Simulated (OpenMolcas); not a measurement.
# CH6BO− ([B(OMe)H3]-): levels of theory compared

Aim: a comparison of 6 runs (HF/3-21G, B3LYP/6-31G*, BLYP/pcseg-1, PBE0/def2-SVP, RI-MP2/ANO-L-VTZP) of CH6BO− ([B(OMe)H3]-). 

The calculation is run with OpenMolcas 26.06.

5 further runs of the same task are left out: 1 that didn't finish, 4 set aside as unsound or not needed.

**1. The structure to begin with**

CH6BO−: 9 atoms, total charge -1, spin state singlet. As SMILES, `[H][B-]([H])([H])OC`. The shape is that of a GFN2-xTB optimisation.

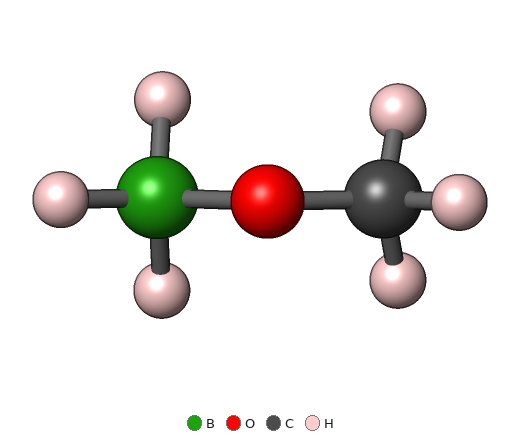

Viewed from a chosen angle; boron green, oxygen red, carbon dark grey, hydrogen pink.

**2. Energy and forces at HF/3-21G (run 1)**

Contents of coord.xyz:

```xyz
9

B     -0.386150     0.614300    -0.974770
O     -0.355250     0.555070     0.544390
C      0.327350    -0.522760     1.024140
H     -0.106050    -1.489310     0.690250
H      0.310150    -0.511210     2.129510
H      1.391020    -0.534720     0.703660
H      0.764650     0.670900    -1.420030
H     -1.008470     1.611420    -1.270020
H     -0.937270    -0.393690    -1.427130
```

Contents of test.inp:

```
* CH6BO Hartree-Fock

&GATEWAY
  BASLIB=$CurrDir
  COORD=coord.xyz
  BASIS=3-21G
  GROUP=NoSym

&SEWARD

&SCF
  CHARGE=-1
  THRESHOLDS=1e-10 1e-07 1e-07 1e-05
  PRORBITALS=1 1

&ALASKA
```

The basis set 3-21G is read from a file made from the Basis Set Exchange's data (not shown).

On the command line:

```sh
$ export MOLCAS_MEM=1860
$ pymolcas test.inp > test.log
```

The program printed:

```text
--- Start Module: gateway ---
[...]
--- Stop Module: gateway /rc=_RC_ALL_IS_WELL_ ---
[...]
      Basis functions           39
[...]
--- Start Module: scf ---
[...]
       Convergence after  16 Iterations
[...]
::    Total SCF energy                               -140.1106601337
[...]
      Total spin, S                                     0.0000000000
[...]
      Total electronic charge=   26.000000
      Total            charge=   -1.000000
[...]
      Dipole Moment (debye):
      Origin of the operator (angstrom)=   -0.1240    0.1935    0.2146
                   X=  1.4594E+00               Y= -2.3285E+00               Z=  4.0085E+00           Total=  4.8600E+00
      Center of Charge (angstrom)
[...]
--- Stop Module: scf /rc=_RC_ALL_IS_WELL_ ---
--- Start Module: alaska ---
[...]
 *              Molecular gradients               *
 **************************************************
  Irreducible representation: a
 ------------------------------------------------------------------------------------------
                              X                       Y                       Z
 ------------------------------------------------------------------------------------------
  B1                1.96001115198080E-03   -3.27910507951574E-03   -1.05685387130396E-02
  O2                1.40545651804183E-02   -2.22460100720818E-02    1.57067746402353E-02
  C3               -1.82502719400852E-02    2.85413088821223E-02   -1.73637425271260E-02
  H4               -5.57347755086546E-03   -6.03334145869905E-03   -4.57955839744911E-03
  H5               -2.17412958655153E-03    3.32863363524727E-03    6.71906702326019E-03
  H6                8.05508578200032E-03    2.60214476497389E-03   -4.47972123678247E-03
  H7               -3.90026876129679E-03   -1.91237780099884E-04    4.12602792897210E-03
  H8                3.94958463798956E-03   -6.31138838815448E-03    6.23106713326382E-03
[...]
--- Stop Module: alaska /rc=_RC_ALL_IS_WELL_ ---
[...]
```

Wall time 1.8 s (1 thread of Arm Neoverse V2, shared host); peak memory 0.37 GiB.

**3. Energy and forces at B3LYP/6-31G(d) (spherical functions) (run 2)**

Contents of input.xyz:

```xyz
9

B     -0.386150     0.614300    -0.974770
O     -0.355250     0.555070     0.544390
C      0.327350    -0.522760     1.024140
H     -0.106050    -1.489310     0.690250
H      0.310150    -0.511210     2.129510
H      1.391020    -0.534720     0.703660
H      0.764650     0.670900    -1.420030
H     -1.008470     1.611420    -1.270020
H     -0.937270    -0.393690    -1.427130
```

Contents of job.inp:

```
&GATEWAY
  BasLib = $CurrDir
  Coord = input.xyz
  Basis = 6-31Gs
  Group = NoSym

&SEWARD
  GridInput
  Grid=UltraFine
  End of Grid

&SCF
  Charge = -1
  KSDFT = B3LYP
  Thresholds = 1e-10 1e-07 1e-07 1e-05
  PrOrbitals = 1 2

&ALASKA
```

The basis set 6-31G* is read from a file made from the Basis Set Exchange's data (not shown).

On the command line:

```sh
$ export MOLCAS_MEM=1860
$ pymolcas job.inp > job.log
```

The program printed:

```text
--- Start Module: gateway ---
[...]
--- Stop Module: gateway /rc=_RC_ALL_IS_WELL_ ---
[...]
      Basis functions           54
[...]
--- Start Module: scf ---
[...]
       Convergence after  16 Iterations
[...]
::    Total KS-DFT energy                            -141.8085781002
[...]
      Total spin, S                                     0.0000000000
[...]
      Total electronic charge=   26.000000
      Total            charge=   -1.000000
[...]
      Dipole Moment (debye):
      Origin of the operator (angstrom)=   -0.1240    0.1935    0.2146
                   X=  1.1455E+00               Y= -1.8339E+00               Z=  3.9289E+00           Total=  4.4846E+00
      Center of Charge (angstrom)
[...]
--- Stop Module: scf /rc=_RC_ALL_IS_WELL_ ---
[...]
--- Start Module: alaska ---
[...]
 *              Molecular gradients               *
 **************************************************
  Irreducible representation: a
 ------------------------------------------------------------------------------------------
                              X                       Y                       Z
 ------------------------------------------------------------------------------------------
  B1               -1.47607970201008E-03    2.12245228618657E-03   -1.34097181215536E-02
  O2                4.61511252747115E-03   -7.29992846025329E-03    8.88727357604946E-03
  C3               -8.73232570461902E-05   -1.48606872127033E-04   -1.12904714246254E-03
  H4               -7.14102032177921E-04    4.04163867896035E-03   -5.50889286681455E-04
  H5               -1.56547101125123E-03    2.50722708313647E-03   -3.18894864802255E-03
  H6               -3.19575539754036E-03    2.41762202912604E-03   -6.01146449627998E-04
  H7               -4.70656930240887E-03   -4.18187584030449E-04    2.82705453877719E-03
  H8                4.66722054623414E-03   -7.43630849291721E-03    4.25187540143213E-03
[...]
--- Stop Module: alaska /rc=_RC_ALL_IS_WELL_ ---
[...]
```

It took 22 s on 1 thread of Arm Neoverse V2, shared host; peak memory 0.39 GiB.

Runs 3 to 5 aren't shown in full; the table further down has their settings and results.

**4. A single-point energy at RI-MP2/ANO-L-VTZP (RICD fitting) (run 6)**

Contents of calc.inp:

```
* CH6BO RI-MP2

&GATEWAY
 XBAS
 B.ANO-L-VTZP
 O.ANO-L-VTZP
 C.ANO-L-VTZP
 H.ANO-L-VTZP
 End of Basis
 ZMAT
 B1
 O2 1 1.520628
 C3 2 1.363019 1 113.11724
 H4 3 1.110647 2 112.76388 1 -59.82419
 H5 3 1.105564 4 107.67363 2 121.06303
 H6 3 1.110965 5 107.66355 4 -114.02559
 H7 1 1.235233 2 110.05802 3 -59.52755
 H8 1 1.211901 7 110.66405 2 117.5784
 H9 1 1.234669 8 110.68575 7 -120.62038
 End of ZMAT
 RICD
 ACD

&SEWARD

&SCF
 CHARGE = -1
 PRORBITALS = 1 2

&MBPT2
 FROZEN = 3
```

On the command line:

```sh
$ export MOLCAS_MEM=1860
$ pymolcas calc.inp > calc.log
```

The program printed:

```text
--- Start Module: gateway ---
[...]
--- Stop Module: gateway /rc=_RC_ALL_IS_WELL_ ---
[...]
      Basis functions          174
[...]
--- Start Module: scf ---
[...]
       Convergence after  15 Iterations
[...]
::    Total SCF energy                               -140.9655986105
[...]
      Total spin, S                                     0.0000000000
[...]
      Total electronic charge=   26.000000
      Total            charge=   -1.000000
[...]
      Dipole Moment (debye):
      Origin of the operator (angstrom)=    0.4432    0.0000    1.2099
                   X=  2.1940E+00               Y= -1.4733E-03               Z=  4.1291E+00           Total=  4.6758E+00
      Center of Charge (angstrom)
[...]
--- Stop Module: scf /rc=_RC_ALL_IS_WELL_ ---
[...]
--- Start Module: mbpt2 ---
[...]
WARNING!
Default frozen orbitals as non valence orbitals is overwritten by user input.
Default values:   3
[...]
       Reference weight ( Cref**2 )         =        0.85491
::    Total MBPT2 energy                             -141.5315277495
[...]
--- Stop Module: mbpt2 /rc=_RC_ALL_IS_WELL_ ---
[...]
```

It took 35 s on 1 thread of Arm Neoverse V2, shared host.

**5. All runs side by side**

```csv
run,level,integration grid,Cartesian functions,energy (Eh),HOMO energy (eV),LUMO energy (eV),HOMO–LUMO gap (eV),wall time
1,HF/3-21G,–,no,-140.110660,-3.92,12.48,16.40,1.8 s
2,B3LYP/6-31G* (spherical functions),UltraFine,no,-141.808578,-0.06,7.89,7.94,22 s
3,B3LYP/6-31G* (Cartesian functions),UltraFine,yes,-141.811006,-0.06,7.88,7.94,23 s
4,BLYP/pcseg-1,UltraFine,no,-141.722890,0.78,5.46,4.68,32 s
5,PBE0/def2-SVP,UltraFine,no,-141.530401,-0.59,6.84,7.43,28 s
6,RI-MP2/ANO-L-VTZP (RICD fitting),–,no,-141.531528,-4.60,3.71,8.31,35 s
```

**6. Summary of results**

| quantity | value |
| --- | --- |
| run 6: total energy | -141.53153 Eh |
| run 6: HOMO energy (Hartree–Fock orbitals) | -4.60 eV |
| run 6: LUMO energy (Hartree–Fock orbitals) | 3.71 eV |
| run 6: HOMO–LUMO gap (to an unbound level, set by the basis) | 8.31 eV |
| run 6: correlation energy (3 core orbitals frozen) | -565.9 mEh |

Over runs 1, 2, 3, 4, 5 the HOMO–LUMO gap runs from 4.68 eV (BLYP/pcseg-1) to 16.40 eV (HF/3-21G). The two ends differ in method and basis. The empty levels of an anion lie above zero and hang on the basis. Totals of different functionals can't be ranked against each other. In run 4 the HOMO lies above zero, so the outermost electron may be held by the basis alone. All runs together took 2.4 min, the longest 35 s.
